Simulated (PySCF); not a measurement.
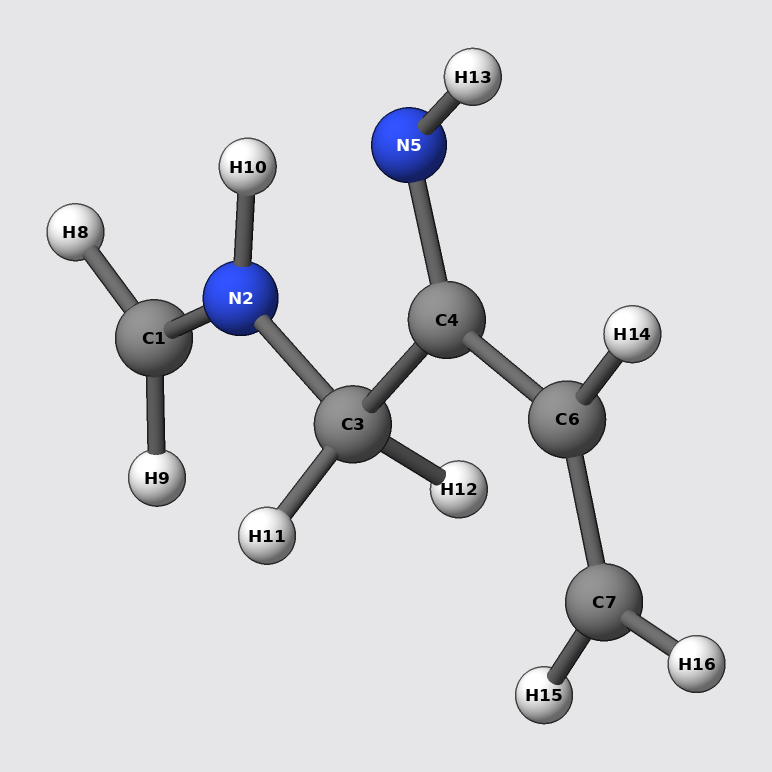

The questions are on Mulliken spin populations. The species is neutral and a spin doublet. Computed geometry: GFN2-xTB optimisation. No frequency run is at hand to confirm it as a minimum. Method: UKS B3LYP, pcH-1 on C H N, non-relativistic (PySCF 2.14.0).

Which atom carries the largest spin population?

Answer. C1 (0.82 e).

Which atom has the lowest spin population?

Answer. H8, H9 (−0.04 e); a negative value comes from spin polarisation.

Give the Mulliken spin populations atom by atom.

```json
{"atom": "C1", "value (e)": "0.82"}
{"atom": "N2", "value (e)": "0.20"}
{"atom": "C3", "value (e)": "−0.02"}
{"atom": "C4", "value (e)": "0.03"}
{"atom": "N5", "value (e)": "−0.01"}
{"atom": "C6", "value (e)": "−0.02"}
{"atom": "C7", "value (e)": "0.05"}
{"atom": "H8", "value (e)": "−0.04"}
{"atom": "H9", "value (e)": "−0.04"}
{"atom": "H10", "value (e)": "−0.01"}
{"atom": "H11", "value (e)": "0.02"}
{"atom": "H12", "value (e)": "0.02"}
{"atom": "H13", "value (e)": "0.00"}
{"atom": "H14", "value (e)": "0.00"}
{"atom": "H15", "value (e)": "0.00"}
{"atom": "H16", "value (e)": "0.00"}
```

Mulliken values depend strongly on the basis set.

The PySCF run behind this (16 atoms in its input) took 58 s on one thread of Arm Neoverse V1, with a peak memory of 0.96 GiB. The host was shared with other jobs, which can slow a run.
